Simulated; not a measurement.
## 1T-IrS2 monolayer in a perpendicular field

What dipole does a perpendicular field induce in the 1T-IrS2 monolayer? A positive field points along +c.

Program: an electronic-structure code. Level of theory: plane-wave DFT, PBE-D3(BJ), built-in PAW. Results are calculated unless marked as measured.

## (1) Set-up

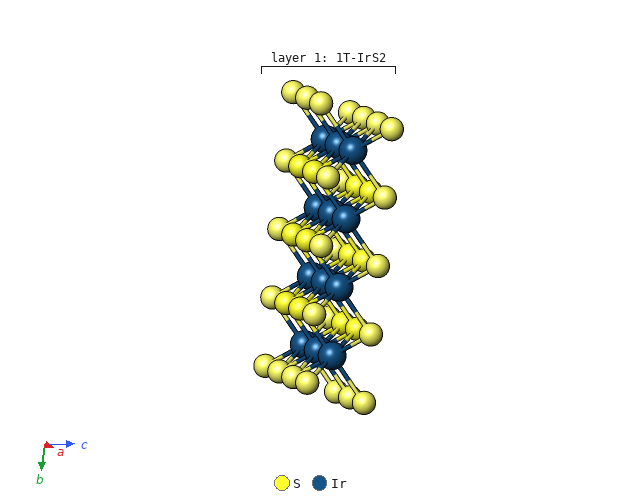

The cell as given, from the side, with the c axis across the page (sulfur yellow, iridium blue). 2×3×1 cells are drawn. Some periodic images of atoms are drawn too.

The cell holds 3 atoms: 2 S and 1 Ir. Its edges and angles: a = 3.352 Å, b = 3.352 Å, c = 36.228 Å, α = 90.0°, β = 90.0°, γ = 120.0°. Vacuum lies along c.

## (2) Relaxation

The starting cell is a guess, so the in-plane lattice and the atoms are relaxed first, with the slab cut off from its images along the normal.

input.yaml

```yaml
crystal:
  lattice:
    - [3.351707, 0.0, 0.0]
    - [-1.6758535, 2.902663408, 0.0]
    - [0.0, 0.0, 36.2277552382]
  atoms:
    - { symbol: S, position: [0.6666666667, 0.3333333333, 0.4637328449] }
    - { symbol: Ir, position: [0.0, 0.0, 0.5], spin: 1.0 }
    - { symbol: S, position: [0.3333333333, 0.6666666667, 0.5362671551] }
  periodic: [true, true, false]
magnetization:
  spin_polarized: true
kpoints:
  mp_grid: { grid: [12, 12, 1] }
hamiltonian:
  xc: pbe
  dispersion: d3bj
scf:
  occupations: { method: fermi_dirac, width: 0.05 }
  convergence: { dr2_threshold: 1.0e-09 }
relax:
  f_tol: 0.004
  max_steps: 90
  cell: {}
output:
  write_potential: true
  write_density: true
  volumetric_format: npy
```

On the command line:

```bash
> dft run input.yaml --threads 2 --pin off --max-ram 3072MiB --backend cpu --events-out ev --progress --plain --runs-dir out
```

Numbers of over 12 decimals in the logs are rounded to 6 here.

The log of the run:

```text
Warning: relax.cell: scf.convergence.dr2_threshold = 1e-9 eV is looser than the 1.88134716787e-10 eV advised for a relaxation that steers and ends on the stress (1e-10 eV for each atom of the cell: 3, times the square of relax.cell.stress_2d_tol = 0.05 N/m over 12.6 Å (the atoms' height at the walk's start and 5 Å past either face), 3.960e-2 GPa, over a crystal's default 0.05). What an SCF threshold leaves in a stress goes as its square root, and in the free energy as the threshold itself, and one threshold admits the most on a small cell: [figures from the program's tests cut] Set scf.convergence.dr2_threshold to 1.88134716787e-10 eV or tighter. [rest of the remark cut]
Engine: dft, aarch64-unknown-linux-gnu
Pseudopotentials: kind: paw
Pseudopotential: S, paw, valence charge 6, recommended cutoff 420 eV (normal), S.paw
Pseudopotential: Ir, paw, valence charge 17, recommended cutoff 420 eV (normal), Ir.paw
Functional definition: PBE
  parameter kappa = 0.804
  parameter beta = 0.066725
  exchange = pbe_x(kappa = kappa, mu = beta*pi^2/3)
  correlation = pbe_c(beta = beta)
Crystal: 3 atoms, lattice volume = 352.455 Å³
Basis set: ecut = 420 eV, 6961 PW (Γ), exchange–correlation on 48×48×486 points (8 copies of the dense FFT grid, shifted against one another)
Bands: 19, of which v1, the nominal top of the filled ones, is band 15 counted from 1 (14 counted from 0)
Symmetry: 12 space group operations
Space group: P-3m1 (ITA 164), of the structure as read, at distance tolerance 7.1e-5 Å
Magnetic group: BNS 164.85 (UNI 1315), of the structure as read, at distance tolerance 7.1e-5 Å
k-points: 19 of 144
Non-local potential: S, projectors of the file, l = 0: 2, l = 1: 2, l = 2: 2
Non-local potential: Ir, projectors of the file, l = 0: 3, l = 1: 2, l = 2: 2, l = 3: 1
PAW form: soft (Blöchl's): semilocal exchange-correlation on the pseudo side does not see the compensation charge
PAW one-centre angular grid: S, 110 points (default); XC on 64 Gauss nodes
PAW one-centre angular grid: Ir, 590 points (default); XC on 64 Gauss nodes
Initial density: superposition of atomic densities (neutral atoms: chi_scale 0, normalization atom)
Starting moments: Σ|m| = 1 μB on 1 of 3 sites
Initial wavefunctions: pseudopotential atomic-orbital guess
Functional: x = pbe(κ = 0.804, μ = 0.219515), c = pbe(β = 0.066725)
iter 1 solved again at ethr=2.61e-3 eV; its pass at ethr=3.10e-3 eV (dr2=7.58e-1 eV) is discarded
SCF iter   1: F=—  HF=-13740.566692 eV  |F-HF|=—  |Δ(HF+E_count)|=         —  Δρ=1.28e-2 (↑1.28e-2 ↓8.18e-3)  dr2=7.61e-1  dr2_m=3.12e-2  M=0.964 μB ∫|m|=0.966 μB  β_m=0.30  ethr=2.61e-3  ⟨swp⟩=1.0  Hψ=8274  notcnv=0
Mixer restart at iter 1: flushing history
preconditioner: auto → LDOS  [metal: Δε(μ)=0.028 eV  Ē_g=9.643 eV  σ=0.050 eV  W_gap=0.14  n_scr=20 (ndim 8)  ℏωp=9.1 eV  f_vac=0.814  D(μ)=2.93/eV (n_scr^D=14)]
spin=Collinear: LDOS preconditioning applied to the charge; magnetization (m = ρ↑ − ρ↓) channel mixes plain (no charge-response kernel on spin).
SCF iter   2: F=—  HF=-13740.620761 eV  |F-HF|=—  |Δ(HF+E_count)|=   5.41e-2  Δρ=9.20e-3 (↑9.20e-3 ↓5.56e-3)  dr2=4.02e-1  dr2_m=1.94e-2  M=0.958 μB ∫|m|=0.960 μB  β_m=0.61  ethr=2.61e-3  ⟨swp⟩=2.8  Hψ=879  notcnv=0
SCF iter   3: F=—  HF=-13740.704376 eV  |F-HF|=—  |Δ(HF+E_count)|=   8.36e-2  Δρ=1.90e-3 (↑1.90e-3 ↓1.22e-3)  dr2=2.72e-2  dr2_m=5.36e-3  M=0.926 μB ∫|m|=0.930 μB  β_m=0.80  ethr=1.39e-3  ⟨swp⟩=4.7  Hψ=1750  notcnv=0
SCF iter   4: F=—  HF=-13740.734010 eV  |F-HF|=—  |Δ(HF+E_count)|=         —  Δρ=2.28e-3 (↑2.28e-3 ↓1.97e-3)  dr2=2.26e-2  dr2_m=1.24e-2  M=0.677 μB ∫|m|=0.683 μB  β_m=0.80  ethr=9.39e-5  ⟨swp⟩=4.6  Hψ=2161  notcnv=0
SCF iter   5: F=—  HF=-13740.727581 eV  |F-HF|=—  |Δ(HF+E_count)|=   6.43e-3  Δρ=1.01e-3 (↑9.22e-4 ↓1.01e-3)  dr2=5.72e-3  dr2_m=2.24e-3  M=0.629 μB ∫|m|=0.634 μB  β_m=0.89  ethr=7.78e-5  ⟨swp⟩=4.1  Hψ=1766  notcnv=0
SCF iter   6: F=—  HF=-13740.728403 eV  |F-HF|=—  |Δ(HF+E_count)|=   8.23e-4  Δρ=8.24e-4 (↑8.24e-4 ↓5.77e-4)  dr2=4.07e-3  dr2_m=1.12e-3  M=0.549 μB ∫|m|=0.553 μB  β_m=0.85  ethr=1.97e-5  ⟨swp⟩=3.4  Hψ=1884  notcnv=0
SCF iter   7: F=—  HF=-13740.727723 eV  |F-HF|=—  |Δ(HF+E_count)|=   6.81e-4  Δρ=5.25e-4 (↑5.25e-4 ↓4.04e-4)  dr2=1.87e-3  dr2_m=5.24e-4  M=0.502 μB ∫|m|=0.506 μB  β_m=0.93  ethr=1.40e-5  ⟨swp⟩=2.3  Hψ=1086  notcnv=0
SCF iter   8: F=—  HF=-13740.727269 eV  |F-HF|=—  |Δ(HF+E_count)|=   4.53e-4  Δρ=1.84e-4 (↑1.84e-4 ↓1.68e-4)  dr2=9.41e-5  dr2_m=9.19e-5  M=0.442 μB ∫|m|=0.445 μB  β_m=0.92  ethr=6.44e-6  ⟨swp⟩=3.3  Hψ=1654  notcnv=0
SCF iter   9: F=—  HF=-13740.727269 eV  |F-HF|=—  |Δ(HF+E_count)|=   1.56e-7  Δρ=8.94e-5 (↑7.71e-5 ↓8.94e-5)  dr2=1.01e-5  dr2_m=2.10e-5  M=0.408 μB ∫|m|=0.410 μB  β_m=0.96  ethr=3.24e-7  ⟨swp⟩=3.3  Hψ=1784  notcnv=0
SCF iter  10: F=—  HF=-13740.727289 eV  |F-HF|=—  |Δ(HF+E_count)|=   2.01e-5  Δρ=3.69e-5 (↑3.69e-5 ↓2.82e-5)  dr2=2.13e-6  dr2_m=2.79e-6  M=0.376 μB ∫|m|=0.378 μB  β_m=0.92  ethr=3.47e-8  ⟨swp⟩=3.3  Hψ=1735  notcnv=0
SCF iter  11: F=—  HF=-13740.727291 eV  |F-HF|=—  |Δ(HF+E_count)|=   1.34e-6  Δρ=1.50e-5 (↑1.50e-5 ↓1.18e-5)  dr2=5.42e-7  dr2_m=5.07e-7  M=0.367 μB ∫|m|=0.369 μB  β_m=0.93  ethr=7.36e-9  ⟨swp⟩=3.3  Hψ=1666  notcnv=0
SCF iter  12: F=—  HF=-13740.727291 eV  |F-HF|=—  |Δ(HF+E_count)|=   7.75e-7  Δρ=3.86e-6 (↑3.86e-6 ↓3.30e-6)  dr2=9.10e-8  dr2_m=3.24e-8  M=0.360 μB ∫|m|=0.361 μB  β_m=0.94  ethr=1.87e-9  ⟨swp⟩=3.1  Hψ=1612  notcnv=0
SCF iter  13: F=—  HF=-13740.727291 eV  |F-HF|=—  |Δ(HF+E_count)|=   3.84e-8  Δρ=9.64e-7 (↑9.64e-7 ↓6.24e-7)  dr2=4.81e-9  dr2_m=1.35e-9  M=0.357 μB ∫|m|=0.358 μB  β_m=0.90  ethr=3.14e-10  ⟨swp⟩=3.7  Hψ=1732  notcnv=0
SCF iter  14: F=—  HF=-13740.727291 eV  |F-HF|=—  |Δ(HF+E_count)|=   1.30e-8  Δρ=2.26e-7 (↑2.23e-7 ↓2.26e-7)  dr2=4.72e-10  dr2_m=1.24e-10  M=0.357 μB ∫|m|=0.359 μB  β_m=0.90  ethr=1.66e-11  ⟨swp⟩=3.3  Hψ=1700  notcnv=0
SCF iter  15: F=-13740.727291 eV  HF=-13740.727291 eV  |F-HF|=8.11e-10  |Δ(HF+E_count)|=   2.11e-9  Δρ=4.53e-8 (↑4.53e-8 ↓2.83e-8)  dr2=8.58e-12  dr2_m=2.40e-12  M=0.357 μB ∫|m|=0.359 μB  ethr=1.63e-12  ⟨swp⟩=8.1  Hψ=5657  notcnv=0
SCF 1 converged in 15 iterations: F = -13740.727291 eV  dr2 = 8.58e-12
  greatest PAW one-centre occupation: 1.000 electrons in one spin orbital (limit 2), on the Ir atom at site 1 (counted from 0), in its partial waves of l = 0
[...]
the starting moments were not kept: the SCF closed with an absolute magnetisation of 1.0e-5 μB, where they sum to 1 μB in size (1 site). That is at most 0.1 of that sum. Measured as dr2_m measures the in/out step, that magnetisation stands 2.1e-11 eV from none, at or under the dr2_threshold of 1.0e-9 eV: it is no larger than a step whose dr2_m would equal this threshold.
SCF 3 converged in 9 iterations: F = -13740.927487 eV  dr2 = 7.00e-11
relax step   3: F+E_penalty+E_count = -13740.92748732 eV  Δ(F+E_penalty+E_count) = -6.147e-3 eV  max|allowed force component| = 6.992e-2 eV/Å  Δτ_max = 0.0365 Å  P = +0.137 N/m  Ω = 391.698 Å³  energy of the carried Pulay correction = -9.688e-4 eV  fix = [c, alpha, beta]  reactions: c +0.000 N/m  (9 SCF iters, accepted)
[...]
relax step   4: F+E_penalty+E_count = -13740.92796006 eV  Δ(F+E_penalty+E_count) = -4.727e-4 eV  max|allowed force component| = 6.492e-4 eV/Å  Δτ_max = 0.0077 Å  P = -0.007 N/m  Ω = 391.033 Å³  energy of the carried Pulay correction = -9.533e-4 eV  fix = [c, alpha, beta]  reactions: c -0.000 N/m  (7 SCF iters, accepted)
Initial wavefunctions: pseudopotential atomic-orbital guess (no wavefunctions were taken with the density)
iter 1 solved again at ethr=2.73e-7 eV; its pass at ethr=3.10e-3 eV (dr2=7.92e-5 eV) is discarded
SCF iter   1: F=—  HF=-13740.926847 eV  |F-HF|=—  |Δ(HF+E_count)|=         —  Δρ=7.60e-5 (↑7.60e-5 ↓7.60e-5)  dr2=3.60e-6  dr2_m=2.14e-11  M=0.000 μB ∫|m|=0.000 μB  β_m=0.65  ethr=2.73e-7  ⟨swp⟩=5.6  Hψ=9970  notcnv=0
preconditioner: auto → LDOS  [metal: Δε(μ)=0.099 eV  Ē_g=9.161 eV  σ=0.050 eV  W_gap=0.46  n_scr=18 (ndim 8)  ℏωp=8.6 eV  f_vac=0.826  D(μ)=3.39/eV (n_scr^D=14)]
spin=Collinear: LDOS preconditioning applied to the charge; magnetization (m = ρ↑ − ρ↓) channel mixes plain (no charge-response kernel on spin).
SCF iter   2: F=—  HF=-13740.928658 eV  |F-HF|=—  |Δ(HF+E_count)|=   1.81e-3  Δρ=2.66e-5 (↑2.65e-5 ↓2.66e-5)  dr2=6.88e-7  dr2_m=1.12e-11  M=0.000 μB ∫|m|=0.000 μB  β_m=0.63  ethr=1.24e-8  ⟨swp⟩=3.1  Hψ=1604  notcnv=0
SCF iter   3: F=—  HF=-13740.929056 eV  |F-HF|=—  |Δ(HF+E_count)|=   3.98e-4  Δρ=1.86e-6 (↑1.84e-6 ↓1.86e-6)  dr2=3.65e-8  dr2_m=3.36e-12  M=0.000 μB ∫|m|=0.000 μB  β_m=0.73  ethr=2.37e-9  ⟨swp⟩=3.3  Hψ=1520  notcnv=0
SCF iter   4: F=—  HF=-13740.929080 eV  |F-HF|=—  |Δ(HF+E_count)|=   2.41e-5  Δρ=3.49e-7 (↑3.47e-7 ↓3.49e-7)  dr2=9.08e-10  dr2_m=1.03e-12  M=0.000 μB ∫|m|=0.000 μB  β_m=0.78  ethr=1.26e-10  ⟨swp⟩=4.2  Hψ=1912  notcnv=0
iter 5 met the thresholds in force, and the SCF goes on: an eigenvalue changes by 0.22 meV, over its tolerance of 0.05 meV (output.eigenvalues, Limitations)
SCF iter   5: F=-13740.929080 eV  HF=-13740.929080 eV  |F-HF|=2.65e-8  |Δ(HF+E_count)|=   1.02e-7  Δρ=1.04e-7 (↑1.02e-7 ↓1.04e-7)  dr2=1.88e-10  dr2_m=1.93e-13  M=0.000 μB ∫|m|=0.000 μB  β_m=0.72  ethr=3.13e-12  ⟨swp⟩=15.5  Hψ=6990  notcnv=0
iter 6 met the thresholds in force, and the SCF goes on: an eigenvalue changes by 0.24 meV, over its tolerance of 0.05 meV (output.eigenvalues, Limitations)
SCF iter   6: F=-13740.929080 eV  HF=-13740.929080 eV  |F-HF|=5.58e-9  |Δ(HF+E_count)|=   2.10e-8  Δρ=2.71e-8 (↑2.71e-8 ↓2.34e-8)  dr2=5.27e-12  dr2_m=9.90e-14  M=0.000 μB ∫|m|=0.000 μB  β_m=1.00  ethr=1.00e-12  ⟨swp⟩=7.8  Hψ=4785  notcnv=0
Mixer restart at iter 6: flushing history
SCF iter   7: F=-13740.929080 eV  HF=-13740.929080 eV  |F-HF|=1.51e-10  |Δ(HF+E_count)|=   5.63e-9  Δρ=6.03e-8 (↑5.80e-8 ↓6.03e-8)  dr2=1.19e-10  dr2_m=2.45e-14  M=0.000 μB ∫|m|=0.000 μB  ethr=1.00e-12  ⟨swp⟩=7.9  Hψ=4509  notcnv=0
the starting moments were not kept: the SCF closed with an absolute magnetisation of 6.5e-7 μB, where they sum to 1 μB in size (1 site). That is at most 0.1 of that sum. Measured as dr2_m measures the in/out step, that magnetisation stands 7.4e-14 eV from none, at or under the dr2_threshold of 1.0e-9 eV: it is no larger than a step whose dr2_m would equal this threshold.
SCF 5 converged in 7 iterations: F = -13740.929080 eV  dr2 = 1.19e-10
relax step   5: F+E_penalty+E_count = -13740.92908026 eV  Δ(F+E_penalty+E_count) = -1.120e-3 eV  max|allowed force component| = 1.139e-3 eV/Å  Δτ_max = 0.0000 Å  P = +0.010 N/m  Ω = 391.033 Å³  fix = [c, alpha, beta]  reactions: c +0.000 N/m  stress off target by 9.54e-3 N/m on what of the cell is left free  SCF on the basis re-selected at this cell (its energy is not comparable with the rows above)  (7 SCF iters)
basis re-selected at this cell: Δ(F+E_penalty+E_count) = -1.120e-3 eV, ΔP = +0.016 N/m vs the last step (what re-selecting the basis moved, of the pressure what is left beyond the Pulay correction that the steps carried, after the strain that the cell walked since its last selection, with what the two solves' SCF thresholds leave and, on support functions, any second-order correction that the steps lacked; it is no m [...]
SCF converged after 7 iterations
an eigenvalue changed by more than its tolerance at an iteration that met the thresholds in force, so the SCF went on 2 times, its first undamped step at iteration 6: the last check found none over its tolerance
Magnetization: 0.0000 μB (14.5000 up, 14.5000 down)
Absolute magnetization: 0.0000 μB (∫|ρ↑−ρ↓|, with the PAW one-centre terms)
Spin contamination: 0.0000 ħ² per cell (⟨S²⟩ above its minimum at these occupations)
Per-site moments (μB) at R_I (Å): [(1.0044911358923348e-7, 0.977634), (2.973212269840648e-7, 0.977634), (1.0044911356417564e-7, 0.977634)]
Free energy (F): -13740.929080 eV
Harris-Foulkes:  -13740.929080 eV  (|F-HF|=1.51e-10)
Internal energy: -13740.900579 eV  (E = F + TS)
E sigma→0 (E₀):  -13740.914830 eV
Entropy (-TS):   -0.028501 eV (-9.500 meV/atom)
Fermi energy:    -5.806119 eV
--- Per-component energies (eV) ---
  E_band       = -750.614952
  E_kinetic    = 836.264061
  E_local      = -58323.234519  (includes V_loc(G=0)·N_el)
  E_nonlocal   = 130.039157
  E_hartree    = 28660.968606
  E_xc         = -461.199867
  E_vxc        = -473.628749  (∫ρ·V_xc dr)
  E_paw        = -10424.105309  (= ΣΔE_a)
  E_vpaw       = -241.991029  (= ΣTr[D̂ρ^β])
  E_aug_tail   = 0.000067  (compensation charges beyond the density's cutoff)
  E_ewald      = 25841.159945
  E_disp       = -0.792720  (pairwise vdW)
  E_smearing   = -0.028501  (= −TS)
  E_closure    = 0.000000  (closes the sum)
  Σ components = -13740.929080   (vs F -13740.929080, Δ=0.00e0)
--- Forces (eV/Å), atoms counted from 1 ---
  atom   1  S      0.00000000     0.00000000     0.00113859
  atom   2  Ir    -0.00000000     0.00000000     0.00000000
  atom   3  S     -0.00000000    -0.00000000    -0.00113859
  max |Σ_I F_I| component: 1.05e-30 eV/Å
--- 2D stress c σ (N/m, compression-positive) ---
        0.009537      -0.000000      -0.000000
       -0.000000       0.009537       0.000000
       -0.000000       0.000000       0.000000
  P = ½ c Tr σ = 0.0095 N/m
--- Band table (eV; the first three rows and the last of 38) ---
  k-point 0 ↑: bands = [... 11 lower, -6.9321, -6.4255, -6.4255, -6.1396, -2.0989, -2.0989, -0.7402, -0.5106]
  k-point 1 ↑: bands = [... 11 lower, -6.9019, -6.7639, -6.2758, -5.7505, -2.5781, -2.2382, -0.5627, -0.3523]
  k-point 2 ↑: bands = [... 11 lower, -7.2744, -6.4549, -6.0490, -5.5158, -3.3354, -2.4986, -0.1304, 0.0093]
  k-point 18 ↓: bands = [... 11 lower, -8.4180, -7.6854, -6.0051, -6.0051, -3.1785, -3.1785, 1.2759, 2.9461]
  the weakly bound empty levels are not read free of the cell's end (no_gap_told)
--- Relaxed structure (4 steps of the walk, 4 accepted, 1 SCFs on fresh bases) ---
  F+E_penalty+E_count = -13740.92908026 eV   max|allowed force component| = 1.139e-3 eV/Å   (the final SCF, on the basis selected at the relaxed cell)
  cell:  # Å, volume = 391.0335 Å³
    - [3.530376, 0, 0]
    - [-1.765188, 3.057395, 0]
    - [0, 0, 36.2277552382]
  atoms:
    - { symbol: S, position: [0.666667, 0.333333, 0.466619] }
    - { symbol: Ir, position: [0, 0, 0.5] }
    - { symbol: S, position: [0.333333, 0.666667, 0.533381] }
```

Run time: 54 s. Hardware: 2 threads of Arm Neoverse V1, shared host; peak memory 0.72 GiB.

Step by step:

```
step  energy less that of the first step (eV)  largest force component (eV/Å)  volume (Å³)
   1                                   0.0000                          0.2313       352.46
   2                                  -0.1940                          0.1113       384.22
   3                                  -0.2002                          0.0699       391.70
   4                                  -0.2007                          0.0006       391.03
  5*                                  -0.2018                          0.0011       391.03
```

Relaxation steps marked * repeat the geometry before them on a plane-wave basis chosen anew for their cell, so energy and pressure can jump there.

Forces are held to the 12 operations that the run works with; a distortion that breaks them can't arise in this run.

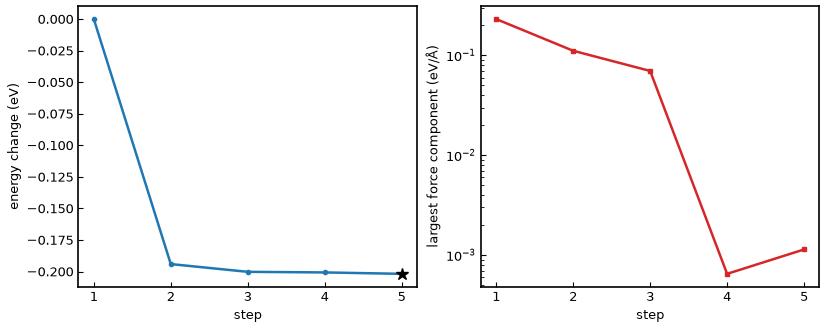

Energy and largest force along the relaxation. Stars mark steps on a basis chosen anew.

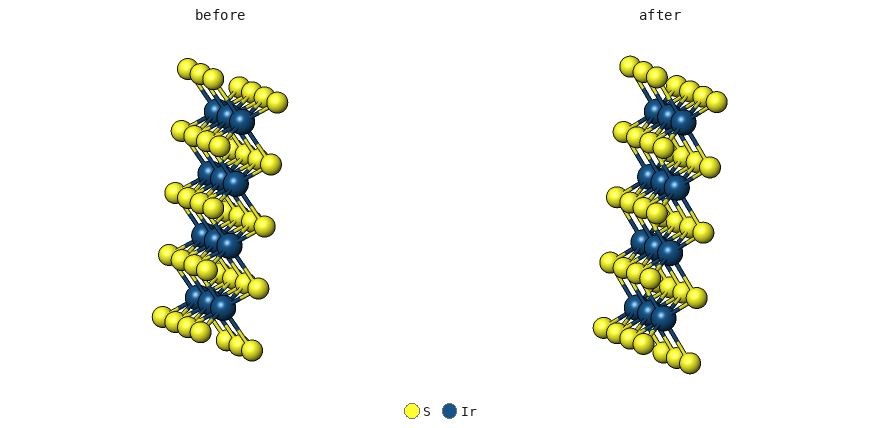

Before and after, at one scale.

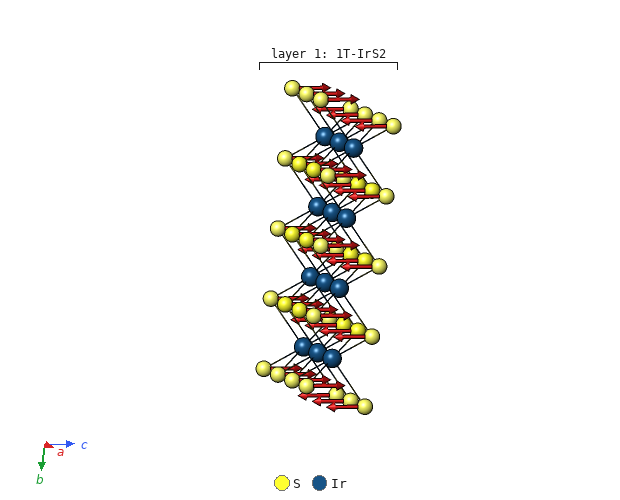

Displacements in the relaxation, exaggerated, measured against the changing cell; the longest in the cell stands for 0.10 Å. 2×3×1 cells are drawn. Some periodic images of atoms are drawn too.

```
cell as run  before  after  change
      a (Å)   3.352  3.530  +5.3 %
      b (Å)   3.352  3.530  +5.3 %
```

The atoms that moved most (Å, along periodic axes as changes of fractional coordinates times the final cell, across vacuum about the mean position):

```
atom     dx     dy      dz  length
  S1  0.000  0.000   0.105   0.105
  S3  0.000  0.000  -0.105   0.105
```

Final coordinates:

```xyz
3
Lattice="3.5304 0.0000 0.0000 -1.7652 3.0574 0.0000 0.0000 0.0000 36.2278" Properties=species:S:1:pos:R:3
S     1.7652    1.0191   16.9045
Ir    0.0000    0.0000   18.1139
S     0.0000    2.0383   19.3232
```

Numbers from this step:

| Item | Value |
| --- | --- |
| energy at zero smearing | -13740.9148 eV |

The lattice constant a goes from 3.352 to 3.530 Å.

(Continued in part 2 of 2.)

[Logs are printed without paths, hosts, clocks, repeated set-up lines and the standing remarks that a program may print on its own settings, such as how far it seeks lower states.]

[Hosts, paths, dates, database ids (printed as entryN), source tags and the programs' standing remarks are cut or masked in the printed files.]

[Maps of the electrostatic potential energy from the program leave out the sawtooth potential of an applied field or a dipole correction, so their vacuum need not be flat; planar profiles and work functions include it.]
